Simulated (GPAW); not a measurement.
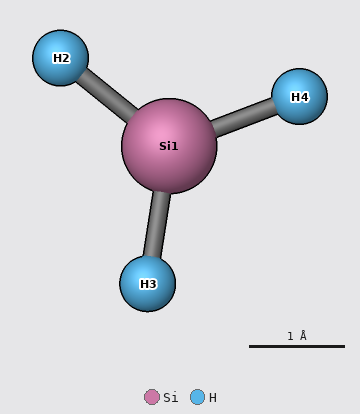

*The starting structure (ball-and-stick view, seen at a tilt; atoms are numbered from 1 in the order of the input).*

Bond lengths as drawn: H–Si 1.47 Å.

## SiH₃ (charge +1): molecular dynamics

The run: molecular dynamics of SiH₃, charge +1. Method and program: revPBE/dz(dzp), UKS, dispersion D3(0), scalar-relativistic datasets (GPAW 26.7.0).

The geometry comes from this level: PBE0-D4/def2-TZVP.

The input (mol_md.py)
```python
import numpy as np
from ase import units
from ase.calculators.mixing import SumCalculator
from ase.io import read
from ase.md.andersen import Andersen
from ase.md.velocitydistribution import MaxwellBoltzmannDistribution, Stationary, ZeroRotation
from dftd3.ase import DFTD3
from gpaw import GPAW

mol = read('mol.xyz')
mol.center(vacuum=6.0)

calculator = GPAW(mode='lcao',
                  basis='dz(dzp)',
                  h=0.22,
                  xc='revPBE',
                  charge=1,
                  spinpol=True,
                  maxiter=60,
                  poissonsolver={'name': 'MomentCorrectionPoissonSolver', 'poissonsolver': 'fast', 'moment_corrections': 9},
                  symmetry='off',
                  txt='mol.txt')
mol.calc = SumCalculator([DFTD3(method='revPBE', damping='d3zero'), calculator])

rng = np.random.default_rng(934)
MaxwellBoltzmannDistribution(mol, temperature_K=300, rng=rng)
Stationary(mol)
ZeroRotation(mol)
dyn = Andersen(mol, timestep=0.25 * units.fs, temperature_K=300, andersen_prob=0.05, rng=rng, trajectory='md.traj', logfile='-')
dyn.run(30)
```

File mol.xyz
```
4

Si     0.000000     0.000000     0.000000
H      0.686900     0.675400     1.113000
H     -0.118400    -1.467200    -0.009900
H     -0.568500     0.791700    -1.103100
```

Run on 1 thread of Arm Neoverse V1, 24 GiB of memory available, shared host.

Command:
```bash
python mol_md.py
```

Output
```
DeprecationWarning: Use thermalize_momenta
Time[ps]      Etot[eV]     Epot[eV]     Ekin[eV]    T[K]
0.0000          -4.1483      -4.2620       0.1137   219.8
0.0003          -4.1483      -4.2632       0.1149   222.2
0.0005          -4.1601      -4.2647       0.1046   202.3
0.0007          -4.1586      -4.2653       0.1067   206.3
0.0010          -4.0742      -4.2584       0.1842   356.3
0.0013          -4.0742      -4.2496       0.1754   339.3
0.0015          -4.0741      -4.2393       0.1652   319.4
0.0018          -4.0841      -4.2286       0.1444   279.3
0.0020          -4.0881      -4.2178       0.1297   250.9
0.0022          -4.0712      -4.2064       0.1351   261.3
0.0025          -4.0712      -4.1960       0.1248   241.3
0.0028          -4.0712      -4.1873       0.1162   224.6
0.0030          -4.0794      -4.1818       0.1024   198.1
0.0032          -4.0793      -4.1786       0.0993   192.0
0.0035          -4.0794      -4.1778       0.0985   190.5
0.0037          -4.0794      -4.1792       0.0998   193.0
0.0040          -4.0794      -4.1823       0.1028   198.9
0.0043          -4.0794      -4.1867       0.1072   207.4
0.0045          -4.0795      -4.1919       0.1124   217.4
0.0047          -4.0509      -4.1932       0.1423   275.1
0.0050          -4.0806      -4.2004       0.1198   231.7
0.0052          -4.0806      -4.2074       0.1268   245.2
0.0055          -4.0776      -4.2150       0.1374   265.7
0.0057          -4.0708      -4.2215       0.1507   291.5
0.0060          -4.0749      -4.2272       0.1522   294.4
0.0063          -4.1080      -4.2321       0.1241   240.0
0.0065          -4.1081      -4.2368       0.1288   249.1
0.0067          -4.1001      -4.2403       0.1402   271.2
0.0070          -4.1782      -4.2403       0.0621   120.1
0.0072          -4.1782      -4.2405       0.0623   120.5
0.0075          -4.1948      -4.2399       0.0451    87.2
```

Trajectory as extended XYZ (Å, eV, eV/Å), 22 of the 31 frames kept, from step=0 to step=30
```
4
Properties=species:S:1:pos:R:3:forces:R:3 step=0 time_fs=0.0 energy=-4.26198 temperature=219.8
Si    6.5685    7.4672    7.1031   -0.0004  -0.0047   0.0026
H     7.2554    8.1426    8.2161    0.3751   0.4197   0.6499
H     6.4501    6.0000    7.0932   -0.0546  -0.8864  -0.0324
H     6.0000    8.2589    6.0000   -0.3080   0.4908  -0.6432
4
Properties=species:S:1:pos:R:3:forces:R:3 step=1 time_fs=0.2 energy=-4.26319 temperature=222.2
Si    6.5685    7.4670    7.1037   -0.1124   0.0820  -0.2333
H     7.2550    8.1420    8.2104    0.4216   0.4642   0.7245
H     6.4514    6.0013    7.0903   -0.0635  -0.9181  -0.0300
H     5.9988    8.2635    5.9923   -0.2370   0.3917  -0.5072
4
Properties=species:S:1:pos:R:3:forces:R:3 step=3 time_fs=0.8 energy=-4.26530 temperature=206.3
Si    6.5686    7.4666    7.1047   -0.3105   0.2533  -0.6504
H     7.2542    8.1417    8.2032    0.4813   0.5244   0.8204
H     6.4533    6.0021    7.0843   -0.0757  -0.9501  -0.0254
H     5.9954    8.2732    5.9759   -0.0838   0.1943  -0.2472
4
Properties=species:S:1:pos:R:3:forces:R:3 step=4 time_fs=1.0 energy=-4.25841 temperature=356.3
Si    6.5687    7.4665    7.1055   -0.4589   0.2718  -0.9438
H     7.2539    8.1420    8.1931    0.5612   0.6060   0.9497
H     6.4538    6.0017    7.0815   -0.0773  -0.9479  -0.0190
H     5.9933    8.2783    5.9677   -0.0117   0.0881  -0.1048
4
Properties=species:S:1:pos:R:3:forces:R:3 step=6 time_fs=1.5 energy=-4.23927 temperature=319.4
Si    6.5688    7.4661    7.1070   -0.7311   0.2773  -1.4795
H     7.2544    8.1437    8.1746    0.7141   0.7616   1.2093
H     6.4547    5.9992    7.0760   -0.0747  -0.9092   0.0009
H     5.9891    8.2886    5.9512    0.1020  -0.1253   0.1974
4
Properties=species:S:1:pos:R:3:forces:R:3 step=7 time_fs=1.8 energy=-4.22857 temperature=279.3
Si    6.5688    7.4660    7.1076   -0.8459   0.2686  -1.7056
H     7.2553    8.1452    8.1667    0.7761   0.8227   1.3280
H     6.4551    5.9971    7.0735   -0.0727  -0.8717   0.0122
H     5.9870    8.2936    5.9434    0.1548  -0.2259   0.3367
4
Properties=species:S:1:pos:R:3:forces:R:3 step=9 time_fs=2.2 energy=-4.20636 temperature=261.3
Si    6.5688    7.4657    7.1088   -1.0356   0.2359  -2.0837
H     7.2584    8.1498    8.1527    0.8637   0.9094   1.5108
H     6.4557    5.9914    7.0705   -0.0701  -0.7596   0.0355
H     5.9832    8.3033    5.9278    0.2540  -0.4115   0.5937
4
Properties=species:S:1:pos:R:3:forces:R:3 step=10 time_fs=2.5 energy=-4.19596 temperature=241.3
Si    6.5688    7.4655    7.1093   -1.1069   0.2159  -2.2330
H     7.2608    8.1529    8.1468    0.8890   0.9372   1.5633
H     6.4560    5.9878    7.0687   -0.0688  -0.6863   0.0500
H     5.9816    8.3077    5.9202    0.2927  -0.4994   0.7064
4
Properties=species:S:1:pos:R:3:forces:R:3 step=11 time_fs=2.8 energy=-4.18730 temperature=224.6
Si    6.5687    7.4654    7.1098   -1.1584   0.1972  -2.3487
H     7.2636    8.1565    8.1418    0.8937   0.9493   1.5863
H     6.4562    5.9839    7.0670   -0.0671  -0.6030   0.0660
H     5.9801    8.3119    5.9130    0.3219  -0.5718   0.7954
4
Properties=species:S:1:pos:R:3:forces:R:3 step=13 time_fs=3.2 energy=-4.17863 temperature=192.0
Si    6.5685    7.4651    7.1106   -1.1910   0.1752  -2.4603
H     7.2709    8.1655    8.1353    0.8581   0.9039   1.5339
H     6.4566    5.9749    7.0643   -0.0615  -0.4110   0.0996
H     5.9776    8.3192    5.9009    0.3660  -0.6840   0.9201
4
Properties=species:S:1:pos:R:3:forces:R:3 step=14 time_fs=3.5 energy=-4.17783 temperature=190.5
Si    6.5684    7.4650    7.1109   -1.1777   0.1726  -2.4686
H     7.2754    8.1708    8.1334    0.8235   0.8536   1.4710
H     6.4567    5.9700    7.0631   -0.0577  -0.3153   0.1122
H     5.9768    8.3223    5.8956    0.3833  -0.7183   0.9598
4
Properties=species:S:1:pos:R:3:forces:R:3 step=16 time_fs=4.0 energy=-4.18225 temperature=198.9
Si    6.5680    7.4647    7.1113   -1.0976   0.1865  -2.4020
H     7.2857    8.1830    8.1323    0.7324   0.7014   1.2970
H     6.4568    5.9598    7.0608   -0.0457  -0.1314   0.1285
H     5.9757    8.3271    5.8868    0.4117  -0.7772   1.0232
4
Properties=species:S:1:pos:R:3:forces:R:3 step=17 time_fs=4.2 energy=-4.18665 temperature=207.4
Si    6.5678    7.4646    7.1115   -1.0345   0.2024  -2.3329
H     7.2916    8.1897    8.1329    0.6742   0.6065   1.1921
H     6.4568    5.9545    7.0597   -0.0402  -0.0352   0.1400
H     5.9755    8.3288    5.8833    0.4200  -0.7982   1.0468
4
Properties=species:S:1:pos:R:3:forces:R:3 step=19 time_fs=4.8 energy=-4.19320 temperature=275.1
Si    6.5674    7.4643    7.1116   -0.8797   0.2745  -2.1549
H     7.3044    8.2040    8.1363    0.5207   0.3733   0.9526
H     6.4567    5.9438    7.0579   -0.0347   0.1489   0.1590
H     5.9759    8.3356    5.8782    0.4322  -0.8405   1.0918
4
Properties=species:S:1:pos:R:3:forces:R:3 step=20 time_fs=5.0 energy=-4.20038 temperature=231.7
Si    6.5672    7.4643    7.1116   -0.7963   0.2764  -2.0378
H     7.3100    8.2117    8.1388    0.4425   0.2726   0.8326
H     6.4554    5.9387    7.0571   -0.0222   0.2443   0.1679
H     5.9752    8.3324    5.8766    0.4310  -0.8381   1.0856
4
Properties=species:S:1:pos:R:3:forces:R:3 step=21 time_fs=5.2 energy=-4.20738 temperature=245.2
Si    6.5671    7.4643    7.1115   -0.7059   0.2806  -1.9091
H     7.3159    8.2196    8.1419    0.3476   0.1708   0.7034
H     6.4540    5.9338    7.0565   -0.0064   0.3362   0.1759
H     5.9748    8.3286    5.8756    0.4255  -0.8279   1.0742
4
Properties=species:S:1:pos:R:3:forces:R:3 step=23 time_fs=5.8 energy=-4.22150 temperature=291.5
Si    6.5667    7.4644    7.1113   -0.4958   0.2917  -1.6046
H     7.3281    8.2356    8.1504    0.1275  -0.0130   0.4106
H     6.4512    5.9247    7.0539    0.0230   0.4941   0.1968
H     5.9757    8.3197    5.8769    0.3992  -0.7850   1.0251
4
Properties=species:S:1:pos:R:3:forces:R:3 step=24 time_fs=6.0 energy=-4.22716 temperature=294.4
Si    6.5665    7.4644    7.1111   -0.3849   0.2943  -1.4427
H     7.3343    8.2436    8.1550    0.0215  -0.0820   0.2705
H     6.4497    5.9205    7.0527    0.0323   0.5566   0.2077
H     5.9770    8.3145    5.8785    0.3799  -0.7520   0.9889
4
Properties=species:S:1:pos:R:3:forces:R:3 step=26 time_fs=6.5 energy=-4.23684 temperature=249.1
Si    6.5665    7.4645    7.1106   -0.2433   0.2377  -1.1830
H     7.3326    8.2595    8.1648   -0.0916  -0.1646   0.0776
H     6.4474    5.9132    7.0508    0.0550   0.6420   0.2253
H     5.9809    8.3028    5.8833    0.3310  -0.6347   0.8955
4
Properties=species:S:1:pos:R:3:forces:R:3 step=27 time_fs=6.8 energy=-4.24031 temperature=271.2
Si    6.5664    7.4646    7.1104   -0.1459   0.2232  -1.0217
H     7.3357    8.2673    8.1698   -0.1717  -0.2543  -0.0384
H     6.4462    5.9101    7.0500    0.0629   0.6720   0.2337
H     5.9830    8.2963    5.8866    0.3027  -0.5638   0.8433
4
Properties=species:S:1:pos:R:3:forces:R:3 step=29 time_fs=7.2 energy=-4.24049 temperature=120.5
Si    6.5658    7.4646    7.1098   -0.0042   0.2134  -0.8096
H     7.3414    8.2704    8.1796   -0.2771  -0.3475  -0.1838
H     6.4509    5.9050    7.0489    0.0548   0.7146   0.2298
H     5.9874    8.2988    5.8946    0.2675  -0.5355   0.7912
4
Properties=species:S:1:pos:R:3:forces:R:3 step=30 time_fs=7.5 energy=-4.23985 temperature=87.2
Si    6.5656    7.4647    7.1096    0.0516   0.1759  -0.7344
H     7.3441    8.2706    8.1828   -0.3131  -0.3725  -0.2268
H     6.4534    5.9021    7.0469    0.0493   0.7420   0.2352
H     5.9899    8.2986    5.8977    0.2509  -0.5104   0.7656
```

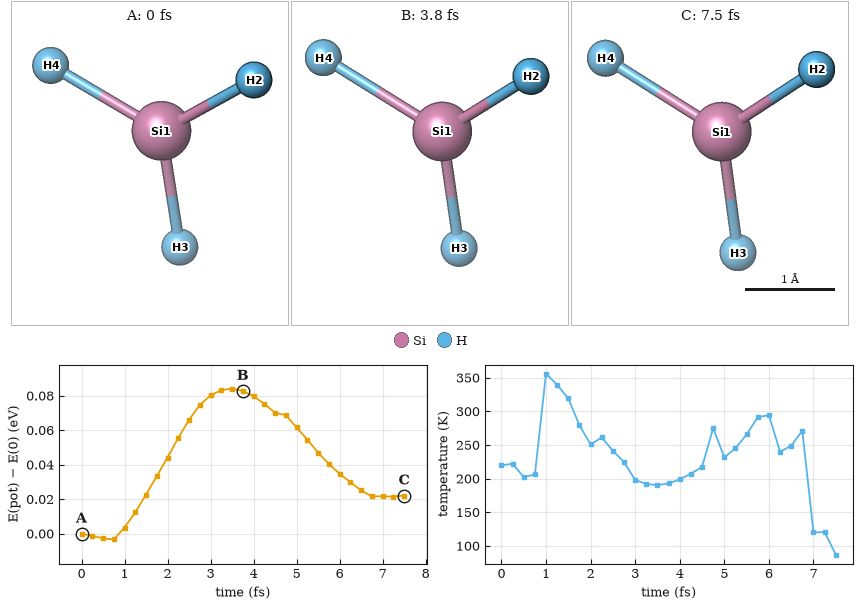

*Frames of the molecular dynamics (ball-and-stick, seen at an oblique angle) above the curves, on which the letters mark them.*

The trajectory kept here has 31 frames over 7.5 fs. The temperature starts at 220 K, ranges from 87 to 356 K and averages 219 K over the second half. The potential energy ends 0.022 eV above its first value. After an unweighted best fit of the last frame on the first, the root-mean-square displacement is 0.09 Å.

Key numbers

```json
{"quantity": "outcome", "value": "finished"}
{"quantity": "mean temperature over the second half", "value": "219 K"}
{"quantity": "trajectory", "value": "31 frames kept, 7.5 fs"}
{"quantity": "basis functions (step not recorded)", "value": "14"}
{"quantity": "wall time", "value": "5.6 min"}
{"quantity": "peak memory", "value": "1 GiB"}
```

Settings chosen away from the usual ones: vacuum set to 6.0 (from 4.5); spinpol set to true. On so coarse a grid the energy depends on the position of the molecule, which gives spurious forces. So short a trajectory is not equilibrated.
